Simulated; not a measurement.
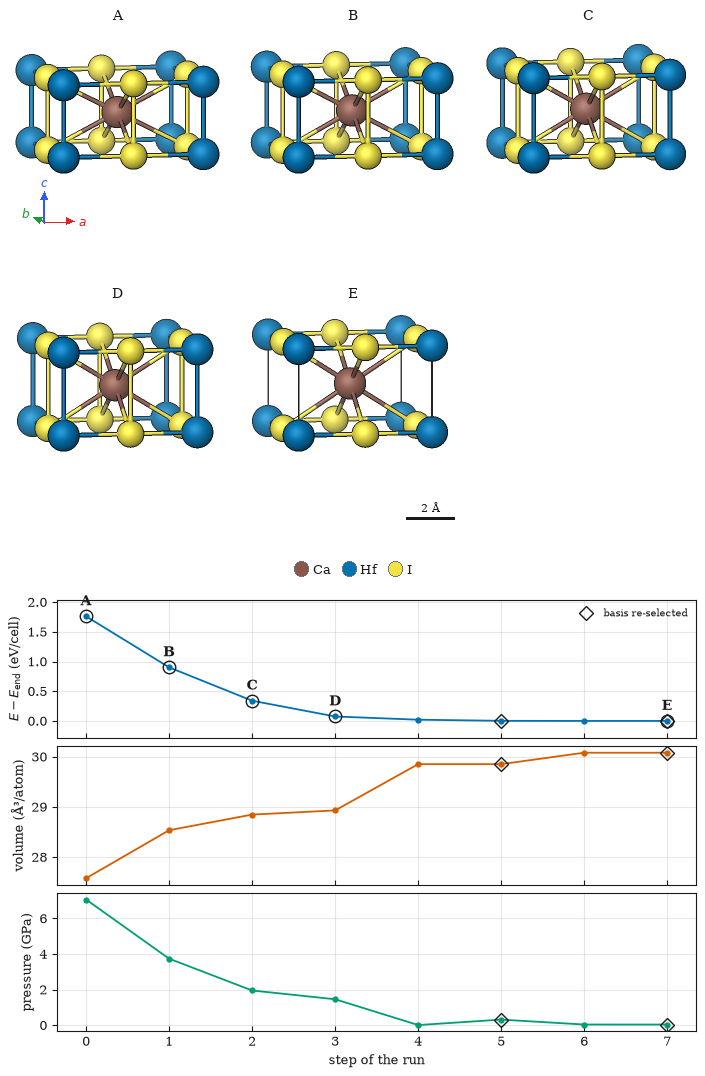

Frames of a relaxation of crystalline CaHfI2 (a generated structure, set up in P4/mmm) (coarse preliminary run), marked on the history of the run. A ball-and-stick model of the cell of the calculation, seen slightly off an axis.

Level of theory: DFT PBE, scalar-relativistic, plane waves, PAW.

The input:
```yaml
crystal:
  lattice:
    - [6.01355693, 0.0, 0.0]
    - [0.0, 6.01355693, 0.0]
    - [0.0, 0.0, 3.05043376]
  atoms:
    - { symbol: Ca, position: [0.5, 0.5, 0.5] }
    - { symbol: Hf, position: [0.0, 0.0, 0.0] }
    - { symbol: I, position: [0.5, 0.0, 0.0] }
    - { symbol: I, position: [0.0, 0.5, 0.0] }
basis:
  ecutwfc: 420
kpoints:
  mp_grid: { grid: [4, 4, 6] }
hamiltonian:
  xc: pbe
scf:
  occupations: { method: gaussian, width: 0.1 }
  lower_state_search: "off"
output:
  forces: true
  stress: true
  eigenvalues: true
relax:
  adjacent_minimum: "off"
  f_tol: 0.04
  max_steps: 70
  cell: { stress_tol: 0.4 }
```

Launched with:
```bash
dft run input.yaml --threads 1 --pin off --max-ram 2048MiB --backend cpu --events-out ev --progress --plain --runs-dir out
```

### What happens along the run?

After 5 accepted moves (7 points after the start) the energy has fallen by 1.760 eV per cell of the calculation. All forces vanish by symmetry, so only the cell relaxes. The pressure goes from 7.06 to 0.04 GPa. At 2 points the geometry stayed and the basis and grid were re-selected for the new cell (energy shift of 19.1 meV per cell of the calculation at most each time). No atom moves by more than 0.005 Å relative to the cell. Cell: a = b 6.014 → 5.740 Å (−4.6 %), c 3.050 → 3.652 Å (+19.7 %). Volume +9.1 %. Near-neighbour distances that change, for instance: Ca1–Ca1 3.050 → 3.652 Å, I3–I3 3.050 → 3.652 Å, Hf2–Hf2 3.050 → 3.652 Å, Hf2–I3 3.007 → 2.870 Å. Bond angles that change, for instance: Ca1–I3–Ca1 126.2° → 115.1°. The space group stays P4/mmm (No. 123). Energy changes below include the shifts from bases selected anew. From step 0 to 1: volume +3.5 %, energy −0.858 eV per cell of the calculation. From step 1 to 2: volume +1.1 %, energy −0.561 eV per cell of the calculation. From step 2 to 3: volume +0.3 %, energy −0.265 eV per cell of the calculation. From step 3 to 7: volume +4.0 %, energy −75.1 meV per cell of the calculation.

| step | E − E(0), meV/atom | pressure, GPa | volume, Å³/atom | note |
| --- | --- | --- | --- | --- |
| 0 | 0.00 | 7.06 | 27.578 |  |
| 1 | -214.60 | 3.74 | 28.535 |  |
| 2 | -354.96 | 1.95 | 28.847 |  |
| 3 | -421.27 | 1.46 | 28.930 |  |
| 4 | -434.78 | 0.01 | 29.852 |  |
| 5 | -439.55 | 0.31 | 29.852 | same geometry, new basis |
| 6 | -440.02 | 0.04 | 30.080 |  |
| 7 | -440.05 | 0.04 | 30.080 | same geometry, new basis |

Timing: the PBE cell relaxation behind this (4 atoms in its input) needed 24 s (wall time) on one thread of AMD EPYC 9R45 (Zen 5), with a peak memory of 0.51 GiB. The host was shared, so the time is rough. The program was a development build.
